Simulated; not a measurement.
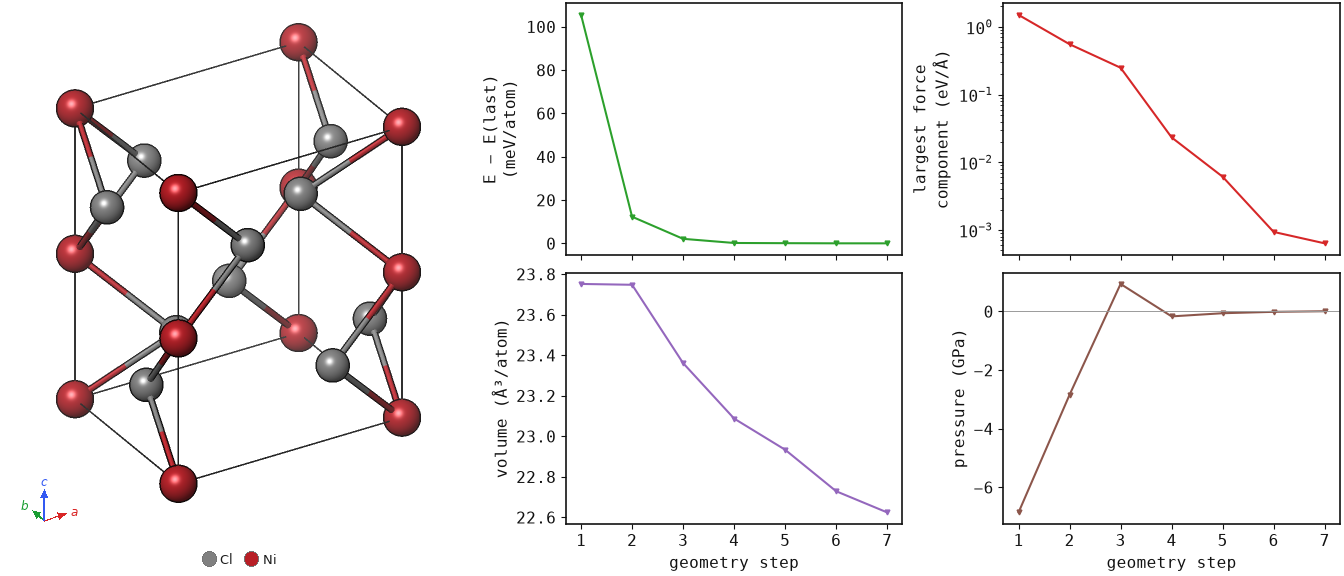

Beside the plot: the structure at the start.

History of a geometry optimisation. Atoms and cell relax. A closing SCF on a freshly chosen basis isn't drawn.

```
crystal:
  lattice:
    - [3.120684, 5.405178, 0.0]
    - [-3.120684, 5.405178, 0.0]
    - [0.0, 0.0, 5.632304]
  atoms:
    - { symbol: Cl, position: [0.31, 0.69, 0.25] }
    - { symbol: Cl, position: [0.31, 0.0, 0.75] }
    - { symbol: Cl, position: [0.0, 0.31, 0.25] }
    - { symbol: Cl, position: [0.69, 0.31, 0.75] }
    - { symbol: Cl, position: [0.69, 0.0, 0.25] }
    - { symbol: Cl, position: [0.0, 0.69, 0.75] }
    - { symbol: Ni, position: [0.0, 0.0, 0.0] }
    - { symbol: Ni, position: [0.0, 0.0, 0.5] }
  symmetry: { tolerance: 0.0003 }
kpoints:
  mp_grid: { grid: [4, 4, 3], shift: [0, 0, 0] }
magnetization:
  spin_polarized: true
  initial_magnetization: 7
scf:
  occupations: { method: fermi_dirac }
  max_iter: 75
hamiltonian:
  pseudopotentials: { kind: paw }
  xc: pbesol
basis:
  ecutwfc: 420
output:
  forces: true
  stress: true
  eigenvalues: true
relax:
  max_steps: 40
  cell: {}
```

Launched with:
```bash
dft run input.yaml --threads 1 --pin off --max-ram 2560MiB --backend cpu --events-out ev --progress --plain --runs-dir out
```

### How did it end, and what did it gain?

The optimisation met its thresholds at geometry 7, counting the start as the first. The energy fell by about 110 meV/atom from the first step to the last. The largest force component goes from about 1.5 eV/Å at the start to 6 × 10⁻⁴ eV/Å at the end.

### What happens to the cell?

The volume shrinks from 23.75 to 22.62 Å³ per atom (−4.7 %), as the pressure goes from −6.9 GPa to about 0 GPa. The start was expanded.

### Is anything amiss with this input?

The input holds an odd setting (an impossible spin). The SCF closed; whether the result suffers isn't judged here.

The run behind this (8 atoms in its input) took 1.7 min on one thread of Arm Neoverse V1, with a peak memory of 0.52 GiB. The host was shared with other jobs. The program was a development build.
